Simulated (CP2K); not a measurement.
# Inner-shell spectrum of methanesulfonic acid

Wanted: line positions and strengths at the S L₂,₃ edge of methanesulfonic acid.

Main program and level: CP2K 2026.2; linear-response TDDFT with core-valence separation, all-electron GAPW.

## (1) The starting structure

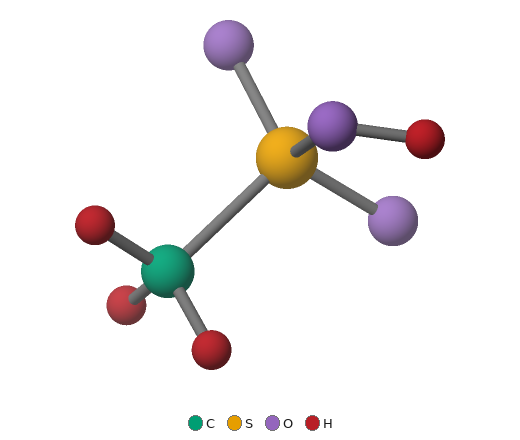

The cell as given, from a free direction (carbon teal, sulfur orange, oxygen purple, hydrogen red).

Bond lengths: C1–S2 1.778 Å, S2–O3 1.614 Å, S2–O4 1.443 Å, S2–O5 1.445 Å, C1–H6 1.092 Å, C1–H7 1.092 Å, C1–H8 1.092 Å, O3–H9 0.982 Å. Angles: C1–S2–O3 98.0°, C1–S2–O4 109.7°, C1–S2–O5 109.5°, O3–S2–O4 108.2°, O3–S2–O5 105.8°, O4–S2–O5 122.7°, S2–C1–H6 108.9°, S2–C1–H7 108.0°, S2–C1–H8 108.8°, H6–C1–H7 110.1°, H6–C1–H8 110.9°, H7–C1–H8 110.1°, S2–O3–H9 107.8°.

## (2) Relaxing the start structure

The start structure is a rough guess, built from the bonding pattern.

Contents of run.inp:

```
&GLOBAL
  PROJECT mol
  RUN_TYPE GEO_OPT
  PRINT_LEVEL LOW
  PREFERRED_DIAG_LIBRARY SCALAPACK
&END GLOBAL
&MOTION
  &GEO_OPT
    OPTIMIZER BFGS
    MAX_ITER 60
    MAX_FORCE 6.0E-4
    MAX_DR 6.0E-3
    RMS_DR 3.0E-3
  &END GEO_OPT
&END MOTION
&FORCE_EVAL
  &DFT
    BASIS_SET_FILE_NAME BASIS_MOLOPT_UZH
    POTENTIAL_FILE_NAME POTENTIAL_UZH
    CHARGE 0
    &MGRID
      CUTOFF 320
      REL_CUTOFF 40
    &END MGRID
    &SCF
      EPS_SCF 1.0E-6
      MAX_SCF 60
    &END SCF
    &XC
      &XC_FUNCTIONAL PBE
      &END XC_FUNCTIONAL
    &END XC
  &END DFT
  &SUBSYS
    &CELL
      ABC 11 11 11
      PERIODIC XYZ
    &END CELL
    &TOPOLOGY
      &CENTER_COORDINATES
      &END CENTER_COORDINATES
    &END TOPOLOGY
    &COORD
      C     1.122000   -0.037600   -0.128000
      S    -0.560000    0.445700    0.184500
      O    -1.289700   -0.763900   -0.596500
      O    -0.850800    1.674500   -0.514600
      O    -0.866500    0.251700    1.583200
      H     1.286400   -1.033300    0.287900
      H     1.777600    0.685500    0.361300
      H     1.295800   -0.031200   -1.205600
      H    -1.914900   -1.191400    0.027900
    &END COORD
    &KIND C
      BASIS_SET TZV2P-MOLOPT-PBE-GTH-q4
      POTENTIAL GTH-PBE-q4
    &END KIND
    &KIND S
      BASIS_SET TZV2P-MOLOPT-PBE-GTH-q6
      POTENTIAL GTH-PBE-q6
    &END KIND
    &KIND O
      BASIS_SET TZV2P-MOLOPT-PBE-GTH-q6
      POTENTIAL GTH-PBE-q6
    &END KIND
    &KIND H
      BASIS_SET TZV2P-MOLOPT-PBE-GTH-q1
      POTENTIAL GTH-PBE-q1
    &END KIND
  &END SUBSYS
&END FORCE_EVAL
```

The run is started by

```
> OMP_NUM_THREADS=2 cp2k.psmp -i run.inp -o run.out
```

Numbers of over 12 decimals in the logs are rounded to 6 here.

The log of the run:

```text
 [... set-up and first SCF ...]
    16 DIIS/Diag.  0.29E-05    0.6     0.00000088       -66.3557694786 -6.12E-12
  *** SCF run converged in    16 steps ***
  Electronic density on regular grids:        -32.0000000425       -0.0000000425
  Core density on regular grids:               31.9999999984       -0.0000000016
  Total charge density on r-space grids:       -0.0000000441
  Total charge density g-space grids:          -0.0000000441
  Overlap energy of the core charge distribution:               1.46504e-06
[...]
Total charge density on r-space grids:        0.0000002615
  Total charge density g-space grids:           0.0000002615
  Overlap energy of the core charge distribution:               1.40344e-06
  Self energy of the core charge distribution:               -167.754867
  Core Hamiltonian energy:                                     47.466379
  Hartree energy:                                              70.023470
  Exchange-correlation energy:                                -16.092887
  Total energy:                                               -66.357903
 ENERGY| Total FORCE_EVAL ( QS ) energy [hartree]            -66.357903
```

The job ended after 3.1 min (2 threads of Arm Neoverse V2, shared host; peak memory 0.75 GiB).

The optimisation converged. Bond lengths (Å): C1–S2 1.782, S2–O3 1.626, S2–O4 1.438, S2–O5 1.446, C–H 1.095, O–H 0.978.

## (3) S L₂,₃ edge, PBEh(45%), aug-cc-pVDZ

One atom of each bonding pattern is excited: S2 (bonded to C and 3 O).

Contents of run.inp:

```
&GLOBAL
  PROJECT mol
  RUN_TYPE ENERGY
  PRINT_LEVEL LOW
  PREFERRED_DIAG_LIBRARY SCALAPACK
&END GLOBAL
&FORCE_EVAL
  &DFT
    BASIS_SET_FILE_NAME EMSL_BASIS_SETS
    POTENTIAL_FILE_NAME POTENTIAL
    AUTO_BASIS RI_XAS MEDIUM
    CHARGE 0
    &MGRID
      CUTOFF 300
      REL_CUTOFF 50
      NGRIDS 5
    &END MGRID
    &QS
      METHOD GAPW
    &END QS
    &POISSON
      PERIODIC NONE
      PSOLVER WAVELET
    &END POISSON
    &SCF
      SCF_GUESS ATOMIC
      EPS_SCF 1.0E-07
      MAX_SCF 60
    &END SCF
    &RELATIVISTIC
      METHOD ZORA
      ZORA_TYPE MP
      TRANSFORMATION ATOM
    &END RELATIVISTIC
    &XC
      &XC_FUNCTIONAL
        &HYB_GGA_XC_PBEH
          _BETA 0.45
        &END HYB_GGA_XC_PBEH
      &END XC_FUNCTIONAL
      &HF
        FRACTION 0.45
        &MEMORY
          MAX_MEMORY 3600
        &END MEMORY
      &END HF
    &END XC
    &XAS_TDP
      &DONOR_STATES
        DEFINE_EXCITED BY_INDEX
        ATOM_LIST 2
        STATE_TYPES 2p
        N_SEARCH 9
        LOCALIZE
      &END DONOR_STATES
      TAMM_DANCOFF T
      N_EXCITED 16
      EXCITATIONS RCS_SINGLET
      EXCITATIONS RCS_TRIPLET
      SOC
      GRID S 150 200
      &KERNEL
        RI_REGION 3
        &XC_FUNCTIONAL
          &HYB_GGA_XC_PBEH
            _BETA 0.45
          &END HYB_GGA_XC_PBEH
        &END XC_FUNCTIONAL
        &EXACT_EXCHANGE
          FRACTION 0.45
        &END EXACT_EXCHANGE
      &END KERNEL
    &END XAS_TDP
    &LOCALIZE
    &END LOCALIZE
  &END DFT
  &SUBSYS
    &CELL
      ABC 12 12 12
      PERIODIC NONE
    &END CELL
    &TOPOLOGY
      &CENTER_COORDINATES
      &END CENTER_COORDINATES
    &END TOPOLOGY
    &COORD
      C     1.113741   -0.039577   -0.101404
      S    -0.578796    0.453008    0.160758
      O    -1.373681   -0.711862   -0.648086
      O    -0.820030    1.677823   -0.553162
      O    -0.912222    0.302480    1.559749
      H     1.278807   -1.016076    0.365647
      H     1.742341    0.723787    0.371774
      H     1.303161   -0.076948   -1.179397
      H    -1.753321   -1.312636    0.024120
    &END COORD
    &KIND C
      BASIS_SET aug-cc-pVDZ
      POTENTIAL ALL
    &END KIND
    &KIND S
      BASIS_SET aug-cc-pVDZ
      POTENTIAL ALL
    &END KIND
    &KIND O
      BASIS_SET aug-cc-pVDZ
      POTENTIAL ALL
    &END KIND
    &KIND H
      BASIS_SET aug-cc-pVDZ
      POTENTIAL ALL
    &END KIND
  &END SUBSYS
&END FORCE_EVAL
```

The log of the run:

```text
[banner, memory and clock lines left out]
 [... set-up lines ...]
 [... banner ...]
 TOTAL NUMBERS AND MAXIMUM NUMBERS
  Total number of            - Atomic kinds:                                   4
                             - Atoms:                                          9
                             - Shell sets:                                    60
                             - Shells:                                        67
                             - Primitive Cartesian functions:                120
                             - Cartesian basis functions:                    165
                             - Spherical basis functions:                    155
  Maximum angular momentum of the orbital basis functions:                     2
 SCF PARAMETERS         Density guess:                                    ATOMIC
                        max_scf:                                              60
                        max_scf_history:                                       0
                        max_diis:                                              4
                        eps_scf:                                        1.00E-07
                        eps_scf_history:                                0.00E+00
                        eps_diis:                                       1.00E-01
                        eps_eigval:                                     1.00E-05
                        level_shift [a.u.]:                             0.000000
                        Mixing method:                           DIRECT_P_MIXING
                        No outer SCF
 Extrapolation method: initial_guess
 Number of electrons:                                                         50
 Number of occupied orbitals:                                                 25
 Number of molecular orbitals:                                                25
 Number of orbital functions:                                                155
 Number of independent orbital functions:                                    155
 SCF WAVEFUNCTION OPTIMIZATION
  Step     Update method      Time    Convergence         Total energy    Change
     1 P_Mix/Diag. 0.40E+00    9.4     0.44256259      -667.2440764360 -6.67E+02
     2 P_Mix/Diag. 0.40E+00    1.7     0.24787403      -666.4867220348  7.57E-01
     3 P_Mix/Diag. 0.40E+00    1.7     0.14873848      -666.1245523296  3.62E-01
     4 P_Mix/Diag. 0.40E+00    1.7     0.08786473      -665.9444777241  1.80E-01
     5 DIIS/Diag.  0.60E-02    1.7     0.05114765      -665.8502884971  9.42E-02
     6 DIIS/Diag.  0.23E-02    1.7     0.00238367      -665.7294507374  1.21E-01
     7 DIIS/Diag.  0.11E-02    1.8     0.00114919      -665.7294631934 -1.25E-05
     8 DIIS/Diag.  0.17E-02    1.8     0.00091520      -665.7294611436  2.05E-06
     9 DIIS/Diag.  0.88E-04    1.8     0.00005184      -665.7294647416 -3.60E-06
    10 DIIS/Diag.  0.73E-04    1.8     0.00002827      -665.7294647519 -1.03E-08
    11 DIIS/Diag.  0.31E-04    1.8     0.00000900      -665.7294647540 -2.13E-09
    12 DIIS/Diag.  0.49E-05    1.8     0.00000202      -665.7294647544 -3.50E-10
    13 DIIS/Diag.  0.29E-05    1.7     0.00000122      -665.7294647544 -1.97E-11
    14 DIIS/Diag.  0.14E-05    1.7     0.00000047      -665.7294647544 -3.41E-12
    15 DIIS/Diag.  0.24E-06    1.7     0.00000011      -665.7294647544 -2.27E-12
    16 DIIS/Diag.  0.20E-06    1.7     0.00000009      -665.7294647544  1.36E-12
  *** SCF run converged in    16 steps ***
  Electronic density on regular grids:        -35.6696974977       14.3303025023
  Core density on regular grids:               50.0000000000       -0.0000000000
  Hard and soft densities (Lebedev):         -150.7134540721     -136.3831520565
  Total Rho_soft + Rho1_hard - Rho1_soft      -49.9999995132
  Total charge density (r-space):               0.0000004868
  Total Rho_soft + Rho0_soft (g-space):         0.0000005808
  Overlap energy of the core charge distribution:               4.49745e-06
  Self energy of the core charge distribution:               -425.428495
  Core Hamiltonian energy:                                   -254.543822
  Hartree energy:                                             122.947775
  Exchange-correlation energy:                                -11.379264
  Hartree-Fock Exchange energy:                               -25.378164
  GAPW| Exc from hard and soft atomic rho1:                   -21.348329
  GAPW| local Eh = 1 center integrals:                        -50.599170
  Total energy:                                              -665.729465
  !===========================================================================!
  !                              XAS TDP                                      !
  !    Starting TDDFPT driven X-rays absorption spectroscopy calculations     !
  !===========================================================================!
  # Create and initialize the XAS_TDP environment
 LOCALIZE| The spread relative to a set of orbitals is computed
 LOCALIZE| Orbitals to be localized: Those with index between          1 and        9
 LOCALIZE| Spread defined by the Berry phase operator
 LOCALIZE| Optimal unitary transformation generated by Jacobi algorithm
  XAS_TDP| Reference calculation: Restricted Closed-Shell Kohn-Sham
  XAS_TDP| Tamm-Dancoff Approximation (TDA): On
  XAS_TDP| Transition Dipole Representation: VELOCITY
  XAS_TDP| EPS_PGF_XAS: 1.0E-05 (= EPS_PGF_ORB)
  XAS_TDP| EPS_FILTER: 1.0E-10
  XAS_TDP| Radial Grid(s) Info: Kind,  na,  nr
                                   S, 150, 200
  XAS_TDP| RI Region's Radius:  3.00 Ang
  XAS_TDP| XC Kernel Functional(s) used for the kernel:
 [... set-up lines ...]
  XAS_TDP| Exact Exchange Kernel: Yes
  EXACT_EXCHANGE| Scale: 0.450
  EXACT_EXCHANGE| Potential : Coulomb
  EXACT_EXCHANGE| EPS_SCREENING: 1.0E-08
  XAS_TDP| Overlap matrix occupation:  1.00
  # Localizing core orbitals for better identification
    Spread Functional     sum_in -w_i ln(|z_in|^2)    sum_in w_i(1-|z_in|^2)
                          sum_in w_i(1-|z_in|^2)/n
    Initial Spread (Berry) :                 1.2729084546        1.2692379905
                                             0.1410264434
    Localization by iterative Jacobi rotation
    Localization  for spin   1 converged in   2139 iterations
    Spread Functional     sum_in -w_i ln(|z_in|^2)    sum_in w_i(1-|z_in|^2)
                          sum_in w_i(1-|z_in|^2)/n
    Total Spread (Berry) :                   1.0646143579        1.0623562806
                                             0.1180395867
  # Diagonalize localized MOs wrt the KS matrix in the subspace of each excited
    atom for better donor state identification.
  # Assign the relevant subset of the    9  lowest energy MOs to excited atoms
                    Associated    Associated        Distance to   MO spread (Ang^2)
  Spin  MO index    atom index     atom kind    MO center (Ang)   -w_i ln(|z_ij|^2)
     1         1             2             S          2.709E-06           3.554E-03
     1         6             2             S          9.468E-04           7.619E-02
     1         7             2             S          7.881E-04           6.803E-02
     1         8             2             S          1.352E-04           6.813E-02
     1         9             2             S          4.203E-04           6.799E-02
  # Integrating the xc kernel on the atomic grids ...
      Excited atom, natoms in RI_REGION:
                 2                    9
  # Computing the RI 3-center Coulomb integrals ...
  # Computing the RI 3-center Exchange integrals for batch    1(/   1) of 1 atoms of kind: S
  # Start of calculations for donor state of type 2p for atom   2 of kind S
    The following localized MO(s) have been associated with the donor state(s)
    based on the overlap with the components of a minimal STO basis:
                                             Spin   MO index     overlap(sum)
                                                1          7          1.68622
                                                1          8          1.48220
                                                1          9          1.45904
    The next best overlap for spin 1 is 0.01339 for MO with index    6
    Mulliken population analysis retricted to the associated MO(s) yields:
                                                  Spin  MO index     charge
                                                     1         7      1.000
                                                     1         8      1.001
                                                     1         9      1.000
    Calculations done:
    First singlet XAS excitation energy (eV):                170.285155
    First triplet XAS excitation energy (eV):                169.736712
    First SOC XAS excitation energy (eV):                    169.436235
  !===========================================================================!
  !     End of TDDFPT driven X-rays absorption spectroscopy calculations      !
  !===========================================================================!
 ENERGY| Total FORCE_EVAL ( QS ) energy [hartree]           -665.729465
```

Run time: 43 s. Hardware: 2 threads; peak memory 1.5 GiB.

155 basis functions. The leading line of an atom is its first one with 35 % of the strongest within 2.5 eV of its lowest line over the strength cut. The first lines with a strength over 0.0003, states within 0.01 eV together:

```tsv
atom	energy (eV)	states	strength, one atom
S2 (bonded to C and 3 O)	169.77	2	0.0040
	170.73	1	0.0010
	170.75	1	0.0015
	170.84	2	0.0007
	170.86	2	0.0005
	171.00	2	0.0027
	171.02	2	0.0026
```

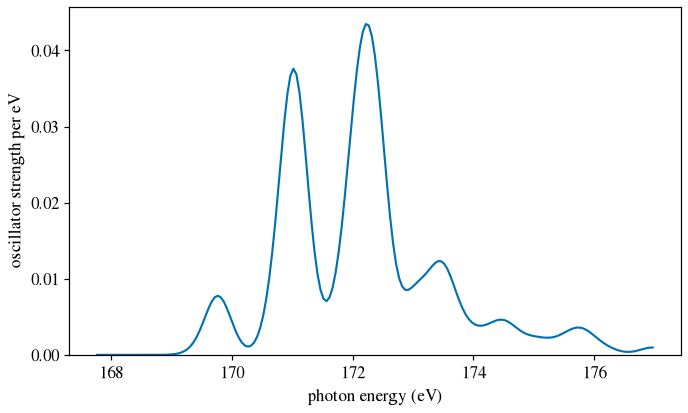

The S L₂,₃ spectrum of all atoms, Gaussian full width 0.5 eV.

## (4) GW2X correction, S L₂,₃ edge

Changed: GW2X switched on. The orbitals of the earlier run with this functional and basis are copied in, so most of the SCF is skipped.

Changes to run.inp since step 3:

```diff
@@ -25,3 +25,3 @@
     &SCF
-      SCF_GUESS ATOMIC
+      SCF_GUESS RESTART
       EPS_SCF 1.0E-07
@@ -72,2 +72,4 @@
       &END KERNEL
+      &GW2X
+      &END GW2X
     &END XAS_TDP
```

The log of the run:

```text
 [... SCF ...]
 Total energy:                                              -665.729465
 [...]
  # Start of calculations for donor state of type 2p for atom   2 of kind S
    The following localized MO(s) have been associated with the donor state(s)
    based on the overlap with the components of a minimal STO basis:
                                             Spin   MO index     overlap(sum)
                                                1          7          1.68622
                                                1          8          1.48220
                                                1          9          1.45904
    The next best overlap for spin 1 is 0.01339 for MO with index    6
    Mulliken population analysis retricted to the associated MO(s) yields:
                                                  Spin  MO index     charge
                                                     1         7      1.000
                                                     1         8      1.001
                                                     1         9      1.000
    - GW2X correction for donor MO with spin  1 and MO index    7:
                             iteration                convergence (eV)
                                     1                        7.429861
                                     2                        2.564560
                                     3                        0.001736
      Final GW2X shift for this donor MO (eV):   3.237626
    - GW2X correction for donor MO with spin  1 and MO index    8:
                             iteration                convergence (eV)
                                     1                        9.345208
[...]
Final GW2X shift for this donor MO (eV):   3.216541
    - GW2X correction for donor MO with spin  1 and MO index    9:
                             iteration                convergence (eV)
[...]
2                        0.602332
                                     3                        0.002076
      Final GW2X shift for this donor MO (eV):   3.183330
    Calculations done:
    First singlet XAS excitation energy (eV):                173.468679
    First triplet XAS excitation energy (eV):                172.973114
    First SOC XAS excitation energy (eV):                    172.662329
    Ionization potentials for XPS (GW2X + SOC):              178.251597
                                                             177.101311
                                                             177.018158
  !===========================================================================!
  !     End of TDDFPT driven X-rays absorption spectroscopy calculations      !
  !===========================================================================!
 ENERGY| Total FORCE_EVAL ( QS ) energy [hartree]           -664.019627
```

Run time: 18 s. Hardware: 2 threads; peak memory 1.5 GiB; 29 s of CPU time.

The closing ENERGY line (-664.020 Ha) differs from the SCF total energy (-665.729 Ha); it is printed after the GW2X step and isn't used here.

The lowest line over the strength cut lies at 172.97 eV, against 169.77 eV (PBEh(45%), aug-cc-pVDZ).

Core ionisation energies at this level: S2 177.02/177.10/178.25 eV; the 2p½ level lies 1.19 eV above the 2p3/2 pair.

## (5) Another functional, S L₂,₃ edge

Changed: functional from PBEh(45%) to PBE0.

Changes to run.inp since step 3:

```diff
@@ -37,3 +37,2 @@
         &HYB_GGA_XC_PBEH
-          _BETA 0.45
         &END HYB_GGA_XC_PBEH
@@ -41,3 +40,3 @@
       &HF
-        FRACTION 0.45
+        FRACTION 0.25
         &MEMORY
@@ -65,3 +64,2 @@
           &HYB_GGA_XC_PBEH
-            _BETA 0.45
           &END HYB_GGA_XC_PBEH
@@ -69,3 +67,3 @@
         &EXACT_EXCHANGE
-          FRACTION 0.45
+          FRACTION 0.25
         &END EXACT_EXCHANGE
```

The log of the run:

```text
 [... SCF ...]
 Total energy:                                              -665.700716
 [...]
  # Start of calculations for donor state of type 2p for atom   2 of kind S
    The following localized MO(s) have been associated with the donor state(s)
    based on the overlap with the components of a minimal STO basis:
                                             Spin   MO index     overlap(sum)
                                                1          7          1.68597
[...]
1         9      1.000
    Calculations done:
    First singlet XAS excitation energy (eV):                166.475071
    First triplet XAS excitation energy (eV):                166.109164
    First SOC XAS excitation energy (eV):                    165.773561
  !===========================================================================!
  !     End of TDDFPT driven X-rays absorption spectroscopy calculations      !
  !===========================================================================!
 ENERGY| Total FORCE_EVAL ( QS ) energy [hartree]           -665.700716
```

Elapsed: 44 s, on 2 threads; peak memory 1.5 GiB; 75 s of CPU time.

The lowest line over the strength cut lies at 166.00 eV, against 169.77 eV (PBEh(45%), aug-cc-pVDZ).

[end of part 1 of 2]

[Banner, clock and machine lines of the logs are left out without a mark of their own.]

[Logs are printed without paths, hosts, clocks, repeated set-up lines and the standing remarks that a program may print on its own settings, such as how far it seeks lower states.]

[Hosts, paths, dates, database ids (printed as entryN), source tags and the programs' standing remarks are cut or masked in the printed files.]
